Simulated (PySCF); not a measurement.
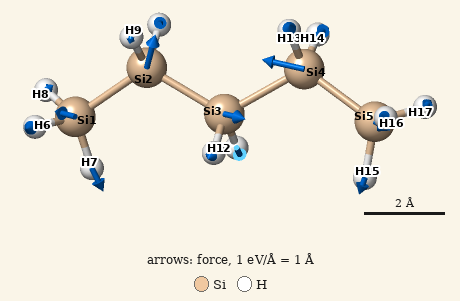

Starting geometry of Si5H12 with the computed forces as blue arrows. Style: ball-and-stick. Shown at a tilt.

The start comes from GFN2-xTB. Its atoms were then displaced at random by about 0.01 Å.

Computed with PBE0-D3(BJ)/def2-TZVP geometry optimisation, gas phase in PySCF. 

### What follows when this structure is relaxed?

It isn't relaxed: the largest force vector, on a Si atom, is 1.11 eV/Å. The final displacements have little in common with the starting forces (cosine between the two patterns −0.03). Over 18 geometry steps the energy falls by 29.3 kJ/mol. The atom that moves furthest after the best rigid fit is an H atom (1.14 Å). By element the largest moves are H 1.14 Å, Si 0.28 Å. Near-neighbour distances that change, for instance: Si–Si 2.298 → 2.338 Å, Si–Si 2.374 → 2.338 Å, H–Si 1.454 → 1.488 Å, H–Si 1.475 → 1.490 Å. Among the angles between lasting bonds that change: Si–Si–Si 121.3° → 111.0°, H–Si–H 102.1° → 108.0°, Si–Si–Si 116.7° → 111.3°. Among other motions, groups turn about Si–Si by about 50°, Si–Si by about 40°. The run took 4.5 min on 2 threads of AMD EPYC 9R14 (shared host).
